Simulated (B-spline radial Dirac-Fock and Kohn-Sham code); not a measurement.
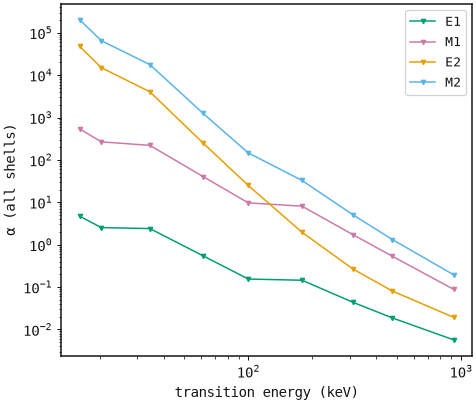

Fig. 1. Total internal conversion coefficients against transition energy, at the marked points and joined by straight lines (also across edges). The total sums all shells and leaves out internal pair formation. It refers to einsteinium (Z = 99). Method: a Dirac–Hartree–Slater potential of the neutral atom, no hole, surface-current nucleus (computed with a B-spline radial atomic code).

Describe what the figure shows.

E1 goes from 4.71 at 16.1 keV to 0.00567 at 924 keV; M1 goes from 539 at 16.1 keV to 0.0882 at 924 keV; E2 goes from 48100 at 16.1 keV to 0.0192 at 924 keV; M2 goes from 204000 at 16.1 keV to 0.194 at 924 keV.
